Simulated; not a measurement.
## InTe monolayer under uniaxial strain along the armchair direction, normal to a, with the width clamped

Aim: how do the optical modes of InTe monolayer shift and split under this strain?

Method: DFT PBE, scalar-relativistic, plane waves, PAW; PAW set soft_1.

**1. Starting point**

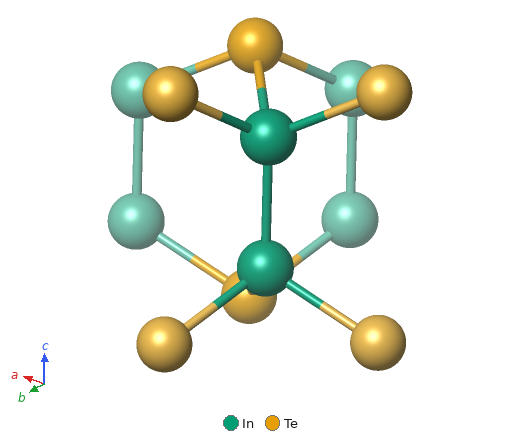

The cell as given, from a free direction (indium teal, tellurium orange). Some periodic images of atoms are drawn too.

The cell holds 4 atoms: 2 In and 2 Te. Cell: a = 4.450 Å, b = 4.450 Å, c = 34.500 Å, α = 90.0°, β = 90.0°, γ = 120.0°. Vacuum lies along c. The height across the vacuum is the one that the program set for its solve, not the one typed.

**2. Bringing the structure to rest**

The cell and atoms are relaxed, since residual forces and stress would shift the frequencies. The program lengthens the typed cell of 22.0 Å along the normal to 34.5 Å, as its cut-off of the electrostatics needs, and moves no atom.

File input.yaml:

```yaml
crystal:
  lattice:
    - [4.45, 0.0, 0.0]
    - [-2.225, 3.85381, 0.0]
    - [0.0, 0.0, 22.0]
  atoms:
    - { symbol: In, position: [0.333333, 0.666667, 0.563636] }
    - { symbol: In, position: [0.333333, 0.666667, 0.436364] }
    - { symbol: Te, position: [0.666667, 0.333333, 0.621591] }
    - { symbol: Te, position: [0.666667, 0.333333, 0.378409] }
  periodic: [true, true, false]
kpoints:
  mp_grid: { grid: [9, 9, 1] }
hamiltonian:
  xc: pbe
  pseudopotentials: { kind: paw, paw: { folder: soft_1 } }
scf:
  occupations: { method: gaussian, width: 0.02 }
output:
  forces: true
  stress: true
  eigenvalues: true
relax:
  adjacent_minimum: "off"
  f_tol: 0.005
  max_steps: 80
  cell: { stress_2d_tol: 0.02 }
```

Run with:

```
dft run input.yaml --threads 4 --pin off --max-ram 16384MiB --backend cpu --events-out ev --progress --plain --runs-dir out
```

Numbers of over 12 decimals in the logs are rounded to 6 here.

Log:

```text
Warning: crystal.periodic: the lattice vector that does not repeat stood 0.000° off the slab's normal, 22.000 Å along it as the deck builds it. The run solves the slab on a vector along the normal, 34.500 Å long, with every atom where it was (on the deck's vector they left 16.65 Å outside them, and the widest stretch free of ions among them is 2.80 Å). A fractional position that the run reports is one of the run's ce [...]
Warning: the atoms were moved onto the symmetric positions of the space group found under crystal.symmetry.tolerance 1.0e-5 (fractional; no operation is sought that the atoms, as they stand in a round, miss by more than twice it, and no atom is moved by as much as it), and the run uses the moved positions. Before a round's move an operation carried an atom to 4.45e-6 Å from where it should land, the largest such dist [...]
crystal.periodic: the lattice vector that does not repeat stood 0.000° off the slab's normal, 22.000 Å along it as the deck builds it. The run solves the slab on a vector along the normal, 34.500 Å long, with every atom where it was (on the deck's vector they left 16.65 Å outside them, and the widest stretch free of ions among them is 2.80 Å). A fractional position that the run reports is one of the run's cell, which [...]
Engine: dft, x86_64-unknown-linux-gnu
Pseudopotentials: kind: paw
Pseudopotential: In, paw, valence charge 13, recommended cutoff 420 eV (normal), soft_1/In.paw
Pseudopotential: Te, paw, valence charge 16, recommended cutoff 420 eV (normal), soft_1/Te.paw
Functional definition: PBE
  parameter kappa = 0.804
  parameter beta = 0.066725
  exchange = pbe_x(kappa = kappa, mu = beta*pi^2/3)
  correlation = pbe_c(beta = beta)
Crystal: 4 atoms, lattice volume = 591.656 Å³
Basis set: ecut = 420 eV, 11605 PW (Γ), exchange–correlation on 60×60×480 points (8 copies of the dense FFT grid, shifted against one another)
Bands: 35, of which v1, the nominal top of the filled ones, is band 29 counted from 1 (28 counted from 0)
Symmetry: 12 space group operations
Space group: P-6m2 (ITA 187), of the structure as read, at distance tolerance 8.4e-5 Å
k-points: 12 of 81 (time reversal used)
Non-local potential: In, projectors of the file, l = 0: 2, l = 1: 2, l = 2: 2, l = 3: 1
Non-local potential: Te, projectors of the file, l = 0: 2, l = 1: 2, l = 2: 2, l = 3: 1
PAW form: soft (Blöchl's): semilocal exchange-correlation on the pseudo side does not see the compensation charge
PAW one-centre angular grid: In, 590 points (default); XC on 64 Gauss nodes
PAW one-centre angular grid: Te, 590 points (default); XC on 64 Gauss nodes
Initial density: superposition of atomic densities (neutral atoms: chi_scale 0, normalization atom)
Initial wavefunctions: pseudopotential atomic-orbital guess
Functional: x = pbe(κ = 0.804, μ = 0.219515), c = pbe(β = 0.066725)
iter 1 solved again at ethr=1.60e-3 eV; its pass at ethr=3.10e-3 eV (dr2=9.29e-1 eV) is discarded
SCF iter   1: F=—  HF=-25157.436024 eV  |F-HF|=—  |Δ(HF+E_count)|=         —  Δρ=1.02e-2  dr2=9.26e-1  ethr=1.60e-3  ⟨swp⟩=1.2  Hψ=3261  notcnv=0
preconditioner: auto → Resta (q_TF=auto, 1.853 Å⁻¹)  ε∞=1.5  [insulator: Δε(μ)=1.025 eV  Ē_g=12.849 eV  σ=0.020 eV  W_gap=1.00  n_scr=74 (ndim 8)  ℏωp=9.4 eV  f_vac=0.725  D(μ)=0.00/eV (n_scr^D=0)  ε∞_Penn≈1.5  vacuum switching on, ρ_ref=1.2e-2 e/Å³]
SCF iter   2: F=—  HF=-25157.273705 eV  |F-HF|=—  |Δ(HF+E_count)|=   1.62e-1  Δρ=5.49e-3  dr2=2.20e-1  ethr=1.60e-3  ⟨swp⟩=4.0  Hψ=843  notcnv=0
SCF iter   3: F=—  HF=-25157.273452 eV  |F-HF|=—  |Δ(HF+E_count)|=   2.53e-4  Δρ=2.75e-3  dr2=1.24e-1  ethr=3.80e-4  ⟨swp⟩=4.0  Hψ=938  notcnv=0  defer=15
SCF iter   4: F=—  HF=-25157.258038 eV  |F-HF|=—  |Δ(HF+E_count)|=   1.54e-2  Δρ=7.61e-4  dr2=4.94e-3  ethr=2.13e-4  ⟨swp⟩=3.1  Hψ=580  notcnv=0  defer=15
SCF iter   5: F=—  HF=-25157.259397 eV  |F-HF|=—  |Δ(HF+E_count)|=   1.36e-3  Δρ=3.09e-4  dr2=4.78e-4  ethr=8.51e-6  ⟨swp⟩=4.0  Hψ=1057  notcnv=0  defer=15
SCF iter   6: F=—  HF=-25157.259401 eV  |F-HF|=—  |Δ(HF+E_count)|=   4.11e-6  Δρ=1.19e-4  dr2=5.04e-5  ethr=8.25e-7  ⟨swp⟩=2.1  Hψ=633  notcnv=0  defer=15
SCF iter   7: F=—  HF=-25157.259542 eV  |F-HF|=—  |Δ(HF+E_count)|=   1.40e-4  Δρ=1.88e-5  dr2=3.76e-6  ethr=8.69e-8  ⟨swp⟩=3.5  Hψ=834  notcnv=0  defer=15
SCF iter   8: F=—  HF=-25157.259542 eV  |F-HF|=—  |Δ(HF+E_count)|=   8.42e-7  Δρ=7.71e-6  dr2=2.80e-7  ethr=6.48e-9  ⟨swp⟩=2.7  Hψ=751  notcnv=0  defer=15
SCF iter   9: F=-25157.259542 eV  HF=-25157.259543 eV  |F-HF|=4.50e-8  |Δ(HF+E_count)|=   1.41e-7  Δρ=2.90e-6  dr2=4.59e-8  ethr=1.72e-10  ⟨swp⟩=17.5  Hψ=2470  notcnv=0
SCF 1 converged in 9 iterations: F = -25157.259542 eV  dr2 = 4.59e-8
  greatest PAW one-centre occupation: 0.998 electrons in one spin orbital (limit 2), on the Te atom at site 3 (counted from 0), in its partial waves of l = 2
relax step   1: F+E_penalty+E_count = -25157.25954246 eV  Δ(F+E_penalty+E_count) = +0.000e0 eV  max|allowed force component| = 3.475e-1 eV/Å  Δτ_max = 0.0000 Å  P = +0.087 N/m  Ω = 591.656 Å³  fix = [c, alpha, beta]  reactions: c +0.000 N/m  (9 SCF iters, dr2 threshold 1.00e-7 eV, accepted)
Crystal: 4 atoms, lattice volume = 581.375 Å³
Basis set: ecut = 420 eV, 11449 PW (Γ), exchange–correlation on 60×60×480 points (8 copies of the dense FFT grid, shifted against one another)
Initial density: handed on by an earlier stage of this run
Initial wavefunctions: those handed on with the density
iter 1 solved again at ethr=1.14e-4 eV; its pass at ethr=3.10e-3 eV (dr2=6.59e-2 eV) is discarded
SCF iter   1: F=—  HF=-25157.273107 eV  |F-HF|=—  |Δ(HF+E_count)|=         —  Δρ=2.74e-3  dr2=6.08e-2  ethr=1.14e-4  ⟨swp⟩=3.0  Hψ=3003  notcnv=0
preconditioner: auto → Resta (q_TF=auto, 1.858 Å⁻¹)  ε∞=1.5  [insulator: Δε(μ)=1.362 eV  Ē_g=12.905 eV  σ=0.020 eV  W_gap=1.00  n_scr=74 (ndim 8)  ℏωp=9.5 eV  f_vac=0.719  D(μ)=0.00/eV (n_scr^D=0)  ε∞_Penn≈1.5  vacuum switching on, ρ_ref=1.2e-2 e/Å³]
SCF iter   2: F=—  HF=-25157.267089 eV  |F-HF|=—  |Δ(HF+E_count)|=   6.02e-3  Δρ=1.43e-3  dr2=2.86e-2  ethr=1.05e-4  ⟨swp⟩=4.1  Hψ=817  notcnv=0
SCF iter   3: F=—  HF=-25157.264142 eV  |F-HF|=—  |Δ(HF+E_count)|=   2.95e-3  Δρ=9.58e-4  dr2=8.86e-3  ethr=4.92e-5  ⟨swp⟩=4.8  Hψ=913  notcnv=0  defer=4
SCF iter   4: F=—  HF=-25157.263591 eV  |F-HF|=—  |Δ(HF+E_count)|=   5.51e-4  Δρ=4.47e-4  dr2=1.69e-3  ethr=1.53e-5  ⟨swp⟩=2.6  Hψ=538  notcnv=0  defer=6
SCF iter   5: F=—  HF=-25157.263548 eV  |F-HF|=—  |Δ(HF+E_count)|=   4.22e-5  Δρ=1.09e-4  dr2=5.98e-5  ethr=2.92e-6  ⟨swp⟩=2.7  Hψ=673  notcnv=0  defer=6
[...]
SCF iter   2: F=—  HF=-25157.297912 eV  |F-HF|=—  |Δ(HF+E_count)|=   1.52e-3  Δρ=6.56e-4  dr2=7.65e-3  ethr=2.28e-5  ⟨swp⟩=3.8  Hψ=833  notcnv=0
SCF iter   3: F=—  HF=-25157.296799 eV  |F-HF|=—  |Δ(HF+E_count)|=   1.11e-3  Δρ=4.45e-4  dr2=1.29e-3  ethr=1.32e-5  ⟨swp⟩=4.1  Hψ=813  notcnv=0
SCF iter   4: F=—  HF=-25157.296693 eV  |F-HF|=—  |Δ(HF+E_count)|=   1.06e-4  Δρ=1.59e-4  dr2=1.41e-4  ethr=2.23e-6  ⟨swp⟩=2.0  Hψ=488  notcnv=0
SCF iter   5: F=—  HF=-25157.296776 eV  |F-HF|=—  |Δ(HF+E_count)|=   8.25e-5  Δρ=3.38e-5  dr2=4.11e-6  ethr=2.43e-7  ⟨swp⟩=3.5  Hψ=810  notcnv=0
SCF iter   6: F=—  HF=-25157.296777 eV  |F-HF|=—  |Δ(HF+E_count)|=   1.97e-6  Δρ=8.43e-6  dr2=4.99e-7  ethr=7.08e-9  ⟨swp⟩=3.3  Hψ=990  notcnv=0
SCF iter   7: F=-25157.296777 eV  HF=-25157.296777 eV  |F-HF|=7.15e-9  |Δ(HF+E_count)|=   1.34e-7  Δρ=2.12e-6  dr2=2.20e-8  ethr=6.90e-10  ⟨swp⟩=10.0  Hψ=2174  notcnv=0
the search or the solves at the SCF's close seem to have found levels that the self-consistency loop had missed (the run counts 1). By its estimate they hold under 1e-12 electrons; where the run keeps them, the occupations were computed again with them
SCF 3 converged in 7 iterations: F = -25157.296777 eV  dr2 = 2.20e-8
relax step   3: F+E_penalty+E_count = -25157.29677737 eV  Δ(F+E_penalty+E_count) = -3.312e-2 eV  max|allowed force component| = 1.235e-2 eV/Å  Δτ_max = 0.0854 Å  P = -0.339 N/m  Ω = 581.504 Å³  energy of the carried Pulay correction = +3.457e-4 eV  fix = [c, alpha, beta]  reactions: c -0.000 N/m  (7 SCF iters, dr2 threshold 4.00e-7 eV, accepted)
[...]
relax step   4: F+E_penalty+E_count = -25157.29856929 eV  Δ(F+E_penalty+E_count) = -1.792e-3 eV  max|allowed force component| = 2.627e-3 eV/Å  Δτ_max = 0.0031 Å  P = -0.165 N/m  Ω = 577.904 Å³  energy of the carried Pulay correction = +4.707e-4 eV  fix = [c, alpha, beta]  reactions: c -0.000 N/m  (5 SCF iters, dr2 threshold 1.22e-7 eV, accepted)
[...]
relax step   5: F+E_penalty+E_count = -25157.29927688 eV  Δ(F+E_penalty+E_count) = -7.076e-4 eV  max|allowed force component| = 3.096e-3 eV/Å  Δτ_max = 0.0067 Å  P = -0.022 N/m  Ω = 574.561 Å³  energy of the carried Pulay correction = +5.880e-4 eV  fix = [c, alpha, beta]  reactions: c -0.000 N/m  (6 SCF iters, dr2 threshold 2.90e-8 eV, accepted)
[...]
relax step   6: F+E_penalty+E_count = -25157.29930787 eV  Δ(F+E_penalty+E_count) = -3.099e-5 eV  max|allowed force component| = 3.549e-4 eV/Å  Δτ_max = 0.0015 Å  P = +0.001 N/m  Ω = 574.037 Å³  energy of the carried Pulay correction = +6.064e-4 eV  fix = [c, alpha, beta]  reactions: c +0.000 N/m  (6 SCF iters, dr2 threshold 5.19e-10 eV, accepted)
Initial wavefunctions: pseudopotential atomic-orbital guess (no wavefunctions were taken with the density)
iter 1 solved again at ethr=4.72e-7 eV; its pass at ethr=3.10e-3 eV (dr2=2.74e-4 eV) is discarded
SCF iter   1: F=—  HF=-25157.298632 eV  |F-HF|=—  |Δ(HF+E_count)|=         —  Δρ=1.74e-5  dr2=4.29e-7  ethr=4.72e-7  ⟨swp⟩=5.8  Hψ=4633  notcnv=0
eigensolver tolerance schedule: the retry pair's looser diagonalisation over-reported the residual by 637.56 of it (diagonalisation noise at 0.11 of the residual, at the tolerance the schedule requests for it); recorded, not acted on — ethr = c·dr2/N_el stays at c = 1.0e-1
SCF iter   2: F=—  HF=-25157.298708 eV  |F-HF|=—  |Δ(HF+E_count)|=   7.57e-5  Δρ=7.84e-6  dr2=9.56e-8  ethr=7.39e-10  ⟨swp⟩=3.4  Hψ=965  notcnv=0
SCF iter   3: F=—  HF=-25157.298708 eV  |F-HF|=—  |Δ(HF+E_count)|=   1.06e-7  Δρ=2.67e-6  dr2=7.92e-8  ethr=1.65e-10  ⟨swp⟩=2.5  Hψ=797  notcnv=0
SCF iter   4: F=—  HF=-25157.298708 eV  |F-HF|=—  |Δ(HF+E_count)|=  2.91e-10  Δρ=1.10e-6  dr2=1.62e-8  ethr=1.37e-10  ⟨swp⟩=3.6  Hψ=791  notcnv=0
SCF iter   5: F=—  HF=-25157.298708 eV  |F-HF|=—  |Δ(HF+E_count)|=  7.20e-10  Δρ=3.51e-7  dr2=2.01e-10  ethr=2.79e-11  ⟨swp⟩=3.0  Hψ=669  notcnv=0
SCF iter   6: F=—  HF=-25157.298708 eV  |F-HF|=—  |Δ(HF+E_count)|=  2.80e-10  Δρ=8.77e-8  dr2=1.71e-11  ethr=1.00e-12  ⟨swp⟩=2.4  Hψ=822  notcnv=0
SCF iter   7: F=-25157.298708 eV  HF=-25157.298708 eV  |F-HF|=1.31e-10  |Δ(HF+E_count)|=  4.37e-11  Δρ=1.95e-8  dr2=1.05e-12  ethr=1.00e-12  ⟨swp⟩=11.7  Hψ=2678  notcnv=0
SCF 7 converged in 7 iterations: F = -25157.298708 eV  dr2 = 1.05e-12
relax step   7: F+E_penalty+E_count = -25157.29870783 eV  Δ(F+E_penalty+E_count) = +6.000e-4 eV  max|allowed force component| = 4.182e-4 eV/Å  Δτ_max = 0.0000 Å  P = -0.000 N/m  Ω = 574.037 Å³  fix = [c, alpha, beta]  reactions: c -0.000 N/m  stress off target by 3.32e-4 N/m on what of the cell is left free  SCF on the basis re-selected at this cell (its energy is not comparable with the rows above)  (7 SCF iters)
basis re-selected at this cell: Δ(F+E_penalty+E_count) = +6.000e-4 eV, ΔP = -0.001 N/m vs the last step (what re-selecting the basis moved, of the pressure what is left beyond the Pulay correction that the steps carried, after the strain that the cell walked since its last selection, with what the two solves' SCF thresholds leave and, on support functions, any second-order correction that the steps lacked; it is no m [...]
SCF converged after 7 iterations
Free energy (F): -25157.298708 eV
Harris-Foulkes:  -25157.298708 eV  (|F-HF|=1.31e-10)
Internal energy: -25157.298708 eV  (E = F + TS)
E sigma→0 (E₀):  -25157.298708 eV
Fermi energy:    -4.739065 eV
--- Per-component energies (eV) ---
  E_band       = -1385.712548
  E_kinetic    = 778.201327
  E_local      = -114968.072851  (includes V_loc(G=0)·N_el)
  E_nonlocal   = 786.160893
  E_hartree    = 56872.804375
  E_xc         = -528.692646
  E_vxc        = -379.619183  (∫ρ·V_xc dr)
  E_paw        = -17761.871200  (= ΣΔE_a)
  E_vpaw       = -1347.992012  (= ΣTr[D̂ρ^β])
  E_aug_tail   = 0.000497  (compensation charges beyond the density's cutoff)
  E_ewald      = 49664.170899
  E_smearing   = -0.000000  (= −TS)
  E_closure    = 0.000000  (closes the sum)
  Σ components = -25157.298708   (vs F -25157.298708, Δ=0.00e0)
--- Forces (eV/Å), atoms counted from 1 ---
  atom   1  In     0.00000000    -0.00000000    -0.00041821
  atom   2  In     0.00000000     0.00000000     0.00041821
  atom   3  Te    -0.00000000    -0.00000000     0.00015499
  atom   4  Te    -0.00000000    -0.00000000    -0.00015499
  max |Σ_I F_I| component: 8.10e-17 eV/Å
--- 2D stress c σ (N/m, compression-positive) ---
       -0.000332      -0.000000       0.000000
       -0.000000      -0.000332       0.000000
        0.000000       0.000000      -0.000000
  P = ½ c Tr σ = -0.0003 N/m
--- Band table (eV; the first three rows and the last of 12) ---
  k-point 0: bands = [... 25 lower, -5.8386, -5.7302, -5.7302, -5.4638, -4.0668, -3.1874, -1.6593 (-1.6593°), -1.6593 (-1.6593°), ... 2 higher]
  k-point 1: bands = [... 25 lower, -6.3540, -5.9959, -5.8678, -5.4119, -3.5228, -2.6939, -1.9483, -1.4936 (-1.4936°), ... 2 higher]
  k-point 2: bands = [... 25 lower, -6.9514, -6.3379, -6.1738, -5.5271, -3.2270, -2.9915, -1.4131 (-1.4131°), -1.2177 (-1.2177°), ... 2 higher]
  k-point 11: bands = [... 25 lower, -7.9676, -7.0191, -6.7052, -6.5277, -3.1301, -3.0745, -1.5580, -0.9453, ... 2 higher]
  ° read free of the cell's end (the report's vacuum.weakly_bound_levels)
--- Relaxed structure (6 steps of the walk, 6 accepted, 1 SCFs on fresh bases) ---
  F+E_penalty+E_count = -25157.29870783 eV   max|allowed force component| = 4.182e-4 eV/Å   (the final SCF, on the basis selected at the relaxed cell)
  cell:  # Å, volume = 574.0374 Å³
    - [4.383239, -3.705863332107058e-18, 0]
    - [-2.191620, 3.795997, 0]
    - [0, 0, 34.500008]
  atoms:
    - { symbol: In, position: [0.333333, 0.666667, 0.359746] }
    - { symbol: In, position: [0.333333, 0.666667, 0.277935] }
    - { symbol: Te, position: [0.666667, 0.333333, 0.399838] }
    - { symbol: Te, position: [0.666667, 0.333333, 0.237843] }
```

Run time: 34 s. Hardware: 4 threads of Intel Xeon Platinum 8488C (Sapphire Rapids), shared host; peak memory 1.1 GiB; 2.1 min of CPU time.

Step by step:

```tsv
step	energy less that of the first step (eV)	largest force component (eV/Å)	volume (Å³)
1	0.0000	0.3475	591.66
2	-0.0041	0.4006	581.38
3	-0.0372	0.0124	581.50
4	-0.0390	0.0026	577.90
5	-0.0397	0.0031	574.56
6	-0.0398	0.0004	574.04
7*	-0.0392	0.0004	574.04
```

Relaxation steps marked * repeat the geometry before them on a plane-wave basis chosen anew for their cell, so energy and pressure can jump there.

Forces are held to the 12 operations that the run works with; a distortion that breaks them can't arise in this run.

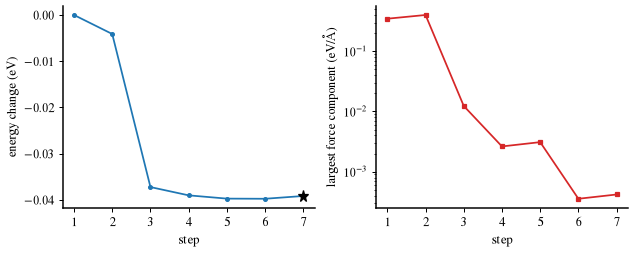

Energy and largest force along the relaxation. Stars mark steps on a basis chosen anew.

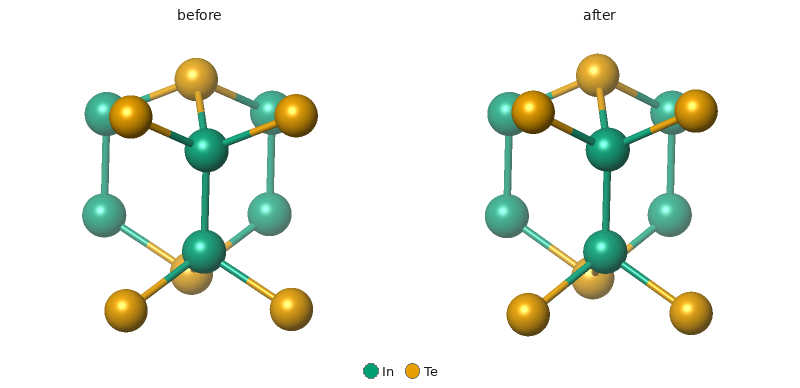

The structure before and after the relaxation, drawn at the same scale.

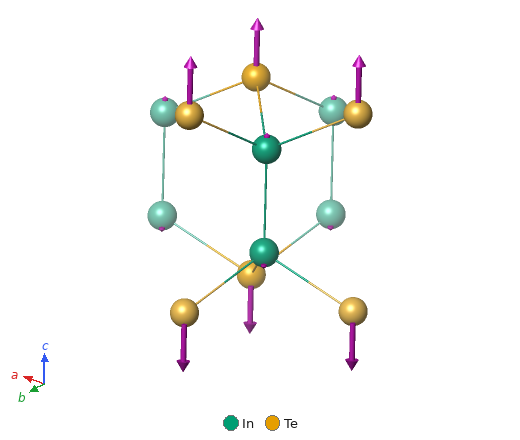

Displacements in the relaxation, exaggerated, measured against the changing cell; the longest in the cell stands for 0.12 Å. Some periodic images of atoms are drawn too.

```tsv
cell as run	before	after	change
a (Å)	4.450	4.383	-1.5 %
b (Å)	4.450	4.383	-1.5 %
```

The atoms that moved most (Å, along periodic axes as changes of fractional coordinates times the final cell, across vacuum about the mean position):

```tsv
atom	dx	dy	dz	length
Te4	0.000	0.000	-0.119	0.119
Te3	0.000	0.000	0.119	0.119
In1	0.000	0.000	0.011	0.011
In2	0.000	0.000	-0.011	0.011
```

The relaxed structure:

```xyz
4
Lattice="4.3832 0.0000 0.0000 -2.1916 3.7960 0.0000 0.0000 0.0000 34.5000" Properties=species:S:1:pos:R:3
In    0.0000    2.5307   12.4113
In    0.0000    2.5307    9.5887
Te    2.1916    1.2653   13.7944
Te    2.1916    1.2653    8.2056
```

This step gave:

```
gap on the k-mesh : 1.345 eV
area per atom     : 4.16 Å²
```

The relaxation ends with a largest force component of 4.2e-4 eV/Å.

[end of part 1 of 3]

[Logs are printed without paths, hosts, clocks, repeated set-up lines and the standing remarks that a program may print on its own settings, such as how far it seeks lower states.]

[Hosts, paths, dates, database ids (printed as entryN), source tags and the programs' standing remarks are cut or masked in the printed files.]
